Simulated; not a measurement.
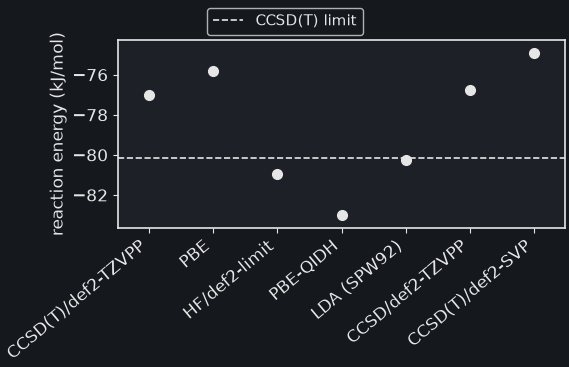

Electronic reaction energy of CH₃KS (C[S][K]) + SiNH₂Cl (N[Si]Cl) [singlet] → KCl ([Cl][K]) + CH₅NSSi (CS[Si]N) [singlet] (SMILES in brackets) at several levels (functionals in def2-TZVPP unless a basis is named), isolated molecules at PBE0-D4 triple-zeta geometries, minima by their frequencies, no zero-point or thermal terms. The line is frozen-core CCSD(T) at the basis limit (MP2 extrapolated from triple and quadruple zeta, plus CCSD(T) less MP2 in a smaller set). PBE-QIDH holds a correlation term that converges slowly with the basis, so part of the distance to the limit is basis error. No dispersion term is added to PBE-QIDH. The distance of CCSD(T)/def2-TZVPP, CCSD/def2-TZVPP and CCSD(T)/def2-SVP to the limit includes basis error.

> What range do the values span, the line included?

From −83.0 kJ/mol (PBE-QIDH) to −74.9 kJ/mol (CCSD(T)/def2-SVP).

> Which level comes closest to the line (CCSD(T) limit), and which misses most?

Closest LDA (SPW92) (−80.2 kJ/mol), against −80.2 kJ/mol; farthest CCSD(T)/def2-SVP (−74.9 kJ/mol).

Note: no scalar relativity up to krypton; outer-core shells are correlated without core-valence functions, which makes the correlated values less sure; one conformer of each flexible molecule.
